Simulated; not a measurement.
**InN₃H₆: geometry optimisation**

The task: find the minimum of InN₃H₆ nearest to the start.

Method: RKS PBE-D4/def2-SVPD; program: unnamed code.

## Step 1: Starting geometry

SMILES `[NH2][In]([NH2])[NH2]`, 10 atoms, charge 0, spin multiplicity 1.

Atoms are counted from 1 here; the program's logs count them from 0.

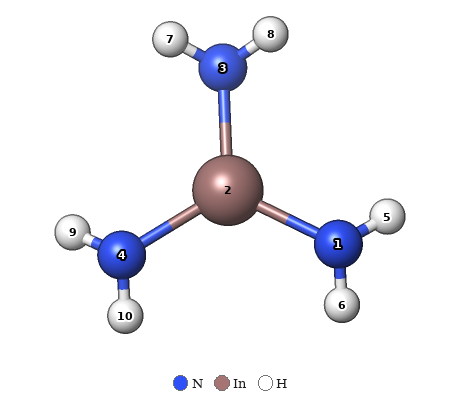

The starting geometry (nitrogen blue, indium brown, hydrogen white); atoms are numbered from 1 in the order of the file.

As a file:

```
N    -1.8654    0.6319   -0.6401
In   -0.0047    0.0042    0.0062
N     0.5425   -1.9763   -0.2160
N     1.2175    1.2909    1.0668
H    -2.2691    0.0828   -1.4048
H    -1.9376    1.6221   -0.8911
H     1.1932   -2.3358    0.4884
H    -0.2319   -2.6410   -0.3004
H     2.2107    1.0402    1.0758
H     1.1448    2.2809    0.8152
```

## Step 2: Relaxation

Input file input.yaml:

```yaml
crystal:
  periodic: [false, false, false]
  atoms:
    - { symbol: "N", position_ang: [-1.865403, 0.631901, -0.64007] }
    - { symbol: In, position_ang: [-0.004713, 0.004175, 0.006232] }
    - { symbol: "N", position_ang: [0.542528, -1.976279, -0.21597] }
    - { symbol: "N", position_ang: [1.217523, 1.290853, 1.0668] }
    - { symbol: H, position_ang: [-2.269052, 0.082814, -1.404817] }
    - { symbol: H, position_ang: [-1.937568, 1.622147, -0.891143] }
    - { symbol: H, position_ang: [1.193154, -2.335794, 0.488419] }
    - { symbol: H, position_ang: [-0.231934, -2.640993, -0.30043] }
    - { symbol: H, position_ang: [2.210683, 1.040241, 1.075807] }
    - { symbol: H, position_ang: [1.144771, 2.280927, 0.815173] }
basis:
  gaussian: { orbitals: def2-SVPD }
hamiltonian:
  xc: pbe
  dispersion: d4
output:
  forces: true
relax:
  f_tol: 0.003
  max_steps: 120
```

Launch:

```sh
$ dft run input.yaml --threads 1 --pin off --max-ram 2560MiB --backend cpu --events-out ev --progress --plain --runs-dir out
```

The log of the run:

```text
Warning: RAYON_NUM_THREADS=1 ignored (pool sized by the plan → 1); use --threads N
The last accepted step is kept in <dir> (removed where the run ends without a failure and the disk answers)
Engine: dft, aarch64-unknown-linux-gnu
Functional definition: PBE
  parameter kappa = 0.804
  parameter beta = 0.06672455060314922
  exchange = pbe_x(kappa = kappa, mu = beta*pi^2/3)
  correlation = pbe_c(beta = beta)
1262 factors; their error is unknown
mean field evaluation 1: about -9708.0503 eV, gradient 1.1e2 eV
mean field evaluation 2: about -9586.3487 eV, gradient 2.1e2 eV
mean field evaluation 4: about -9732.9958 eV, gradient 1.7e1 eV
mean field evaluation 8: about -9733.6522 eV, gradient 2.8e-1 eV
mean field evaluation 16: about -9733.6067 eV, gradient 1.4e-3 eV
mean field -9733.60673429 eV, -357.7034498096 hartree, gradient 6.6e-5 eV, S^2 0.000000; 0 other end points of the search recorded, 0 dependent functions left out
the calculation of the forces begins
reference -9733.60679147 eV, -357.7034519109 hartree; 24, 24 occupied and 116, 116 virtual orbitals, 1262 factors
relax step   1: F+E_penalty+E_count = -9733.76735447 eV  Δ(F+E_penalty+E_count) = +0.000e0 eV  max|allowed force component| = 1.108e-2 eV/Å  Δτ_max = 0.0000 Å  (28 SCF iters, accepted)
these checks for a lower state are left out or cut short: starts, cluster_reference, orbital_swaps, neighbouring_geometries, increment
1262 factors; their error is unknown
mean field -9733.60676505 eV, -357.7034509399 hartree, gradient 1.8e-5 eV, S^2 0.000000; 0 other end points of the search recorded, 0 dependent functions left out
the calculation of the forces begins
reference -9733.60682224 eV, -357.7034530416 hartree; 24, 24 occupied and 116, 116 virtual orbitals, 1262 factors
relax step   2: F+E_penalty+E_count = -9733.76736910 eV  Δ(F+E_penalty+E_count) = -1.462e-5 eV  max|allowed force component| = 3.834e-3 eV/Å  Δτ_max = 0.0031 Å  (23 SCF iters, accepted)
these checks for a lower state are left out or cut short: starts, cluster_reference, orbital_swaps, neighbouring_geometries, increment
1262 factors; their error is unknown
mean field -9733.60677875 eV, -357.7034514435 hartree, gradient 8.8e-6 eV, S^2 0.000000; 0 other end points of the search recorded, 0 dependent functions left out
the calculation of the forces begins
reference -9733.60683594 eV, -357.7034535452 hartree; 24, 24 occupied and 116, 116 virtual orbitals, 1262 factors
relax step   3: F+E_penalty+E_count = -9733.76737291 eV  Δ(F+E_penalty+E_count) = -3.813e-6 eV  max|allowed force component| = 1.027e-3 eV/Å  Δτ_max = 0.0015 Å  (23 SCF iters, accepted)
1262 factors; their error is unknown
mean field evaluation 32: about -9733.6068 eV, gradient 8.7e-6 eV
mean field -9733.60677875 eV, -357.7034514435 hartree, gradient 8.7e-6 eV, S^2 0.000000; 1 other end points of the search recorded, 0 dependent functions left out
the calculation of the forces begins
reference -9733.60683594 eV, -357.7034535452 hartree; 24, 24 occupied and 116, 116 virtual orbitals, 1262 factors
Total energy: -9733.76743010 eV, -357.7093552717 hartree
Atom 0 at    -1.864691     0.631759    -0.640012 Å, force     0.000659     0.000740     0.000127 eV/Å
Atom 1 at    -0.003587     0.002796     0.005295 Å, force    -0.000319    -0.000525     0.000278 eV/Å
Atom 2 at     0.543081    -1.978408    -0.216475 Å, force     0.000450     0.000867    -0.001027 eV/Å
Atom 3 at     1.217335     1.290784     1.066453 Å, force    -0.000440     0.000598    -0.000440 eV/Å
Atom 4 at    -2.268597     0.084941    -1.406146 Å, force     0.000026     0.000087     0.000000 eV/Å
Atom 5 at    -1.935281     1.622942    -0.888141 Å, force    -0.000125    -0.000515     0.000063 eV/Å
Atom 6 at     1.192579    -2.336790     0.489546 Å, force     0.000034    -0.000415     0.000503 eV/Å
Atom 7 at    -0.232690    -2.641717    -0.299767 Å, force    -0.000437    -0.000698     0.000277 eV/Å
Atom 8 at     2.211133     1.042945     1.073990 Å, force    -0.000070     0.000126     0.000006 eV/Å
Atom 9 at     1.140708     2.280740     0.815258 Å, force     0.000221    -0.000265     0.000214 eV/Å
Dipole moment:     0.080095     0.056137    -0.166477 e Å
```

Run time: 20 s. Hardware: 1 thread of Arm Neoverse V2, shared host; peak memory 0.17 GiB.

The steps of the relaxation:

```csv
step,energy from step 1 (eV),largest force component (eV/Å)
1,0.0000,0.0111
2,0.0000,0.0038
3,0.0000,0.0010
```

Bonds that changed most:

```csv
bond,before (Å),after (Å),change (Å)
In2–N3,2.067,2.067,+0.001
N1–In2,2.067,2.068,+0.000
In2–N4,2.067,2.068,+0.000
N1–H6,1.024,1.024,+0.000
N1–H5,1.024,1.024,-0.000
N4–H9,1.024,1.024,-0.000
N4–H10,1.024,1.024,+0.000
N3–H8,1.024,1.024,-0.000
```

## Step 3: What came out

```
             quantity      value
        energy gained  0.0000 eV
root mean square move    0.003 Å
        dipole moment     0.93 D
```

In words: Bond lengths: N1–In2 2.068 Å, N1–H5 1.024 Å, N1–H6 1.024 Å, In2–N3 2.067 Å, In2–N4 2.068 Å, N3–H7 1.024 Å, N3–H8 1.024 Å, N4–H9 1.024 Å, N4–H10 1.024 Å. Angles: In2–N1–H5 115.2°, In2–N1–H6 115.6°, H5–N1–H6 108.0°, N1–In2–N3 119.7°, N1–In2–N4 120.1°, N3–In2–N4 119.7°, In2–N3–H7 115.4°, In2–N3–H8 115.4°, H7–N3–H8 108.0°, In2–N4–H9 115.2°, In2–N4–H10 115.6°, H9–N4–H10 108.0°. No frequencies were computed here.
